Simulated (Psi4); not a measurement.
# GaNH2F2: single-point calculation (part 1 of 2)

System: GaNH2F2, SMILES [NH2][Ga]([F])[F].
Method: r2SCAN/def2-SVP, UKS, dispersion D4 (Psi4 1.11).

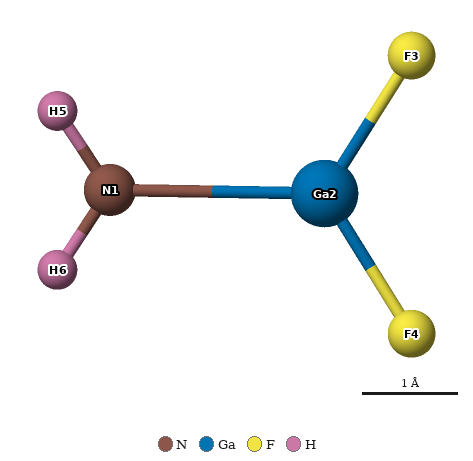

*The input geometry (ball-and-stick view, seen at a tilt; atoms are numbered from 1 in the order of the input). Sticks mark near contacts.*

The input (calc.dat):
```
memory 1600 MB

molecule {
  0 1
  N     -0.472014     1.467413    -0.237112
  Ga     0.284200    -0.715300     0.042000
  F      1.685000    -1.101600     0.997700
  F     -0.455300    -2.067700    -0.763400
  H     -0.149414     2.208513     0.361288
  H     -1.374014     1.655813    -0.639812
  symmetry c1
}

set {
  basis def2-SVP
  reference uks
  guess_mix true
}

set reference uhf
set stability_analysis follow
set max_attempts 5
energy("scf")
set reference uks
set stability_analysis none
set guess read
set guess_mix false

result, w = energy("r2scan-d4", return_wfn=True)
print_variables()
```

Command:
```bash
psi4 -n 1 calc.dat calc.out
```

Output:
```
Psi4 1.11 release

   => Loading Basis Set <=

    Name: DEF2-SVP
    Role: ORBITAL
    Keyword: BASIS

         ---------------------------------------------------------
                                   SCF
                              UHF Reference
                        1 Threads,   1525 MiB Core
         ---------------------------------------------------------

  ==> Geometry <==

    Molecular point group: c1
    Full point group: C1

    Geometry (in Angstrom), charge = 0, multiplicity = 1:

       Center              X                  Y                   Z               Mass
    ------------   -----------------  -----------------  -----------------  -----------------
         N           -0.755125078468     2.159380469494    -0.267575364056    14.003074004430
         GA           0.001088921532    -0.023332530506     0.011536635944    68.925573500000
         F            1.401888921532    -0.409632530506     0.967236635944    18.998403162730
         F           -0.738411078468    -1.375732530506    -0.793863364056    18.998403162730
         H           -0.432525078468     2.900480469494     0.330824635944     1.007825032230
         H           -1.657125078468     2.347780469494    -0.670275364056     1.007825032230

  Running in c1 symmetry.

  Rotational constants: A =      0.20227  B =      0.13463  C =      0.08090 [cm^-1]
  Rotational constants: A =   6063.94647  B =   4036.12797  C =   2425.20448 [MHz]
  Nuclear repulsion =  275.742994676128092

  Charge       = 0
  Multiplicity = 1
  Electrons    = 58
  Nalpha       = 29
  Nbeta        = 29

  ==> Algorithm <==

  SCF Algorithm Type is DF.
  DIIS enabled.
  MOM disabled.
  Fractional occupation disabled.
  Guess Type is SAD.
  Energy threshold   = 1.00e-06
  Density threshold  = 1.00e-06
  Integral threshold = 1.00e-12

  ==> Primary Basis <==

  Basis Set: DEF2-SVP
    Blend: DEF2-SVP
    Number of shells: 36
    Number of basis functions: 84
    Number of Cartesian functions: 90
    Spherical Harmonics?: true
    Max angular momentum: 2

   => Loading Basis Set <=

    Name: (DEF2-SVP AUX)
    Role: JKFIT
    Keyword: DF_BASIS_SCF

  ==> Integral Setup <==

  DFHelper Memory: AOs need 0.031 GiB; user supplied 1.118 GiB.
  SCF_SUBTYPE=INCORE selected. In-core MEM_DF algorithm will be used.
  Using in-core AOs.

  ==> MemDFJK: Density-Fitted J/K Matrices <==

    J tasked:                   Yes
    K tasked:                   Yes
    wK tasked:                   No
    Memory [MiB]:              1144
    Algorithm:                 Core
    Schwarz Cutoff:           1E-12
    Mask sparsity (%):       3.9399
    Fitting Condition:        1E-10

   => Auxiliary Basis Set <=

  Basis Set: (DEF2-SVP AUX)
    Blend: DEF2-UNIVERSAL-JKFIT
    Number of shells: 147
    Number of basis functions: 533
    Number of Cartesian functions: 690
    Spherical Harmonics?: true
    Max angular momentum: 5

  Minimum eigenvalue in the overlap matrix is 3.5054693924E-02.
  Reciprocal condition number of the overlap matrix is 8.2756567686E-03.
    Using symmetric orthogonalization.

  ==> Pre-Iterations <==

  SCF Guess: Superposition of Atomic Densities via on-the-fly atomic UHF (no occupation information).

   -------------------------
    Irrep   Nso     Nmo
   -------------------------
     A         84      84
   -------------------------
    Total      84      84
   -------------------------

  ==> Iterations <==

                           Total Energy        Delta E     RMS |[F,P]|

   @DF-UHF iter SAD: -2171.93578323074007   -2.17194e+03   0.00000e+00
  Mixing beta HOMO/LUMO orbitals (29,30)
   @DF-UHF iter   1: -2176.16012556075475   -4.22434e+00   2.57251e-02 DIIS/ADIIS
   @DF-UHF iter   2: -2175.73222427448763    4.27901e-01   3.05339e-02 DIIS/ADIIS
   @DF-UHF iter   3: -2176.73968948671973   -1.00747e+00   1.87844e-02 DIIS/ADIIS
   @DF-UHF iter   4: -2177.30221768747515   -5.62528e-01   1.81506e-03 DIIS/ADIIS
   @DF-UHF iter   5: -2177.31517509114383   -1.29574e-02   7.35511e-04 DIIS/ADIIS
   @DF-UHF iter   6: -2177.31777590591400   -2.60081e-03   2.90361e-04 DIIS/ADIIS
   @DF-UHF iter   7: -2177.31885804517924   -1.08214e-03   1.46889e-04 DIIS/ADIIS
   @DF-UHF iter   8: -2177.31942834318215   -5.70298e-04   1.10903e-04 DIIS/ADIIS
   @DF-UHF iter   9: -2177.31989316542376   -4.64822e-04   9.50799e-05 DIIS
   @DF-UHF iter  10: -2177.32025826836161   -3.65103e-04   7.77981e-05 DIIS
   @DF-UHF iter  11: -2177.32078325532939   -5.24987e-04   6.13373e-05 DIIS
   @DF-UHF iter  12: -2177.32141453394752   -6.31279e-04   4.62166e-05 DIIS
   @DF-UHF iter  13: -2177.32150086889487   -8.63349e-05   3.46686e-05 DIIS
   @DF-UHF iter  14: -2177.32160988894202   -1.09020e-04   2.19197e-05 DIIS
   @DF-UHF iter  15: -2177.32164103896457   -3.11500e-05   1.00656e-05 DIIS
   @DF-UHF iter  16: -2177.32165079812785   -9.75916e-06   7.32567e-06 DIIS
   @DF-UHF iter  17: -2177.32165196291589   -1.16479e-06   2.31840e-06 DIIS
   @DF-UHF iter  18: -2177.32165216547173   -2.02556e-07   2.95717e-06 DIIS
   @DF-UHF iter  19: -2177.32165228318900   -1.17717e-07   9.13773e-07 DIIS
  Energy and wave function converged.

    Wavefunction stable under totally symmetric rotations.
    Lowest totally symmetric eigenvalue: 0.018665
    Lowest UHF->UHF stability eigenvalues:
       A 0.018665

    Stability analysis over.

  ==> Post-Iterations <==

   @Spin Contamination Metric:   1.232447353E-07
   @S^2 Expected:                0.000000000E+00
   @S^2 Observed:                1.232447353E-07
   @S   Expected:                0.000000000E+00
   @S   Observed:                0.000000000E+00

    Orbital Energies [Eh]
    ---------------------

    Alpha Occupied:

       1A   -378.873287     2A    -48.237142     3A    -42.580987
       4A    -42.576910     5A    -42.576263     6A    -26.267570
       7A    -26.267554     8A    -15.554952     9A     -6.485078
      10A     -4.586873    11A     -4.580159    12A     -4.578283
      13A     -1.530817    14A     -1.527025    15A     -1.295889
      16A     -1.293536    17A     -1.292521    18A     -1.286806
      19A     -1.279701    20A     -1.065933    21A     -0.700298
      22A     -0.648697    23A     -0.640269    24A     -0.639551
      25A     -0.631645    26A     -0.624278    27A     -0.617380
      28A     -0.484471    29A     -0.384866

    Alpha Virtual:

      30A      0.032482    31A      0.070762    32A      0.165472
      33A      0.177448    34A      0.231322    35A      0.271713
      36A      0.278268    37A      0.386664    38A      0.462639
      39A      0.471890    40A      0.531600    41A      0.556592
      42A      0.610826    43A      0.735281    44A      0.760489
      45A      0.850245    46A      0.980562    47A      1.054743
      48A      1.090059    49A      1.175011    50A      1.247012
      51A      1.531979    52A      1.555861    53A      1.566636
      54A      1.573441    55A      1.592906    56A      1.596131
      57A      1.694055    58A      1.793335    59A      1.956219
      60A      1.967194    61A      2.032180    62A      2.074375
      63A      2.292053    64A      2.310656    65A      2.343997
      66A      2.353866    67A      2.460387    68A      2.483580
      69A      2.495840    70A      2.828433    71A      2.974189
      72A      3.075358    73A      3.463482    74A      3.470100
      75A      3.474720    76A      3.490727    77A      3.491923
      78A      3.514805    79A      3.525852    80A      3.526031
      81A      3.633835    82A      3.727447    83A      3.807875
      84A      3.991951

    Beta Occupied:

       1A   -378.873286     2A    -48.237141     3A    -42.580988
       4A    -42.576910     5A    -42.576262     6A    -26.267573
       7A    -26.267557     8A    -15.554971     9A     -6.485076
      10A     -4.586872    11A     -4.580160    12A     -4.578281
      13A     -1.530822    14A     -1.527030    15A     -1.295889
      16A     -1.293535    17A     -1.292521    18A     -1.286805
      19A     -1.279702    20A     -1.065971    21A     -0.700298
      22A     -0.648697    23A     -0.640270    24A     -0.639557
      25A     -0.631660    26A     -0.624287    27A     -0.617392
      28A     -0.484553    29A     -0.384893

    Beta Virtual:

      30A      0.032480    31A      0.070775    32A      0.165482
      33A      0.177449    34A      0.231321    35A      0.271707
      36A      0.278272    37A      0.386677    38A      0.462647
      39A      0.471905    40A      0.531612    41A      0.556599
      42A      0.610832    43A      0.735280    44A      0.760492
      45A      0.850248    46A      0.980550    47A      1.054730
      48A      1.090048    49A      1.175004    50A      1.246965
      51A      1.531979    52A      1.555858    53A      1.566636
      54A      1.573439    55A      1.592902    56A      1.596127
      57A      1.694053    58A      1.793324    59A      1.956212
      60A      1.967194    61A      2.032179    62A      2.074374
      63A      2.292056    64A      2.310660    65A      2.344003
      66A      2.353871    67A      2.460385    68A      2.483560
      69A      2.495840    70A      2.828407    71A      2.974176
      72A      3.075329    73A      3.463479    74A      3.470097
      75A      3.474719    76A      3.490725    77A      3.491922
      78A      3.514802    79A      3.525851    80A      3.526017
      81A      3.633833    82A      3.727426    83A      3.807874
      84A      3.991950

    Final Occupation by Irrep:
              A
    DOCC [    29 ]
    SOCC [     0 ]
    NA   [    29 ]
    NB   [    29 ]

  @DF-UHF Final Energy: -2177.32165228318900

   => Energetics <=

    Nuclear Repulsion Energy =            275.7429946761280917
    One-Electron Energy =               -3587.9111760823752775
    Two-Electron Energy =                1134.8465291230581897
    Total Energy =                      -2177.3216522831889961

  UHF NO Occupations:
  HONO-2 :   27  A 2.0000000
  HONO-1 :   28  A 2.0000000
  HONO-0 :   29  A 1.9999999
  LUNO+0 :   30  A 0.0000001
  LUNO+1 :   31  A 0.0000000
  LUNO+2 :   32  A 0.0000000
  LUNO+3 :   33  A 0.0000000

Computation Completed

Properties will be evaluated at   0.000000,   0.000000,   0.000000 [a0]

Properties computed using the SCF density matrix

 Multipole Moments:

 ------------------------------------------------------------------------------------
     Multipole            Electronic (a.u.)      Nuclear  (a.u.)        Total (a.u.)
 ------------------------------------------------------------------------------------

 L = 1.  Multiply by 2.5417464519 to convert [e a0] to [Debye]
 Dipole X            :          2.1825965           -2.5898102           -0.4072137
 Dipole Y            :         -6.1002634            6.7507258            0.6504623
 Dipole Z            :          0.6955605           -0.5564924            0.1390680
 Magnitude           :                                                    0.7799129

 ------------------------------------------------------------------------------------

	total time  =          8 seconds =       0.13 minutes

   => Loading Basis Set <=

    Name: DEF2-SVP
    Role: ORBITAL
    Keyword: BASIS

   => R2SCAN-D4(BJ,EEQ)ATM: Empirical Dispersion <=

        a1 =       0.515592
        a2 =       5.773429
       alp =      16.000000
        s6 =       1.000000
        s8 =       0.601875
        s9 =       1.000000
        ga =       3.000000
        gc =       2.000000
        wf =       6.000000

         ---------------------------------------------------------
                                   SCF
                              UKS Reference
                        1 Threads,   1525 MiB Core
         ---------------------------------------------------------

  ==> Geometry <==

    Molecular point group: c1
    Full point group: C1

    Geometry (in Angstrom), charge = 0, multiplicity = 1:

       Center              X                  Y                   Z               Mass
    ------------   -----------------  -----------------  -----------------  -----------------
         N           -0.755125078468     2.159380469494    -0.267575364056    14.003074004430
         GA           0.001088921532    -0.023332530506     0.011536635944    68.925573500000
         F            1.401888921532    -0.409632530506     0.967236635944    18.998403162730
         F           -0.738411078468    -1.375732530506    -0.793863364056    18.998403162730
         H           -0.432525078468     2.900480469494     0.330824635944     1.007825032230
         H           -1.657125078468     2.347780469494    -0.670275364056     1.007825032230
```

The Psi4 run behind this (6 atoms in its input) took 34 s of wall time on one thread of AMD EPYC 7571. The host was shared, so the time is rough.
